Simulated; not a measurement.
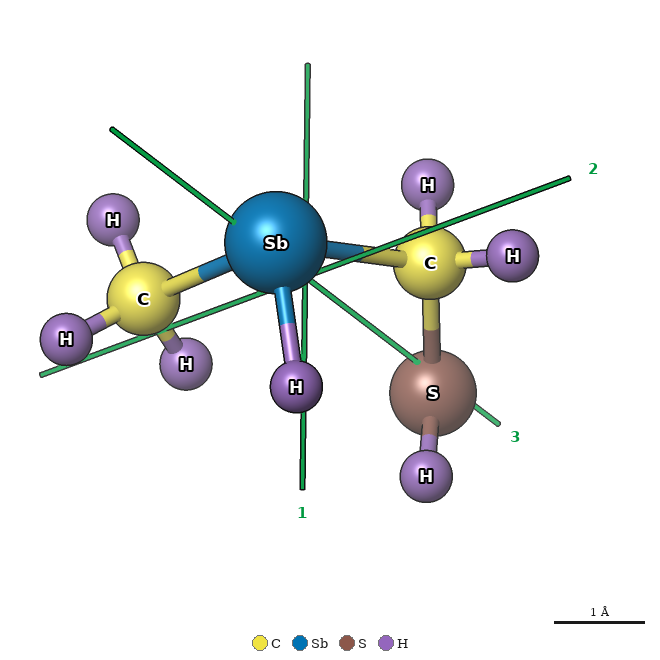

The three principal axes of inertia are drawn and numbered. Distant atoms are faded towards the background colour. Computed geometry: PBE-D4/def2-SVP optimisation. No frequency run is at hand to confirm it as a minimum. Masses are those of the most abundant isotopes; constants are for the rigid equilibrium geometry.

Which line is the a axis (least moment of inertia), which b and which c?

a is line 3, b is line 2, c is line 1; the moments are 93.0, 350, 414 u Å².

What kind of rotor is it, and what are its rotational constants in GHz?

An asymmetric top (C1): A = 5.43, B = 1.45, C = 1.22 GHz. Ray's parameter κ is −0.89, close to the prolate limit.

Timing: the calculation behind this (11 atoms in its input) took 10 s (wall time) on 4 threads of Arm Neoverse V2. The host was shared, and the program was a development build.
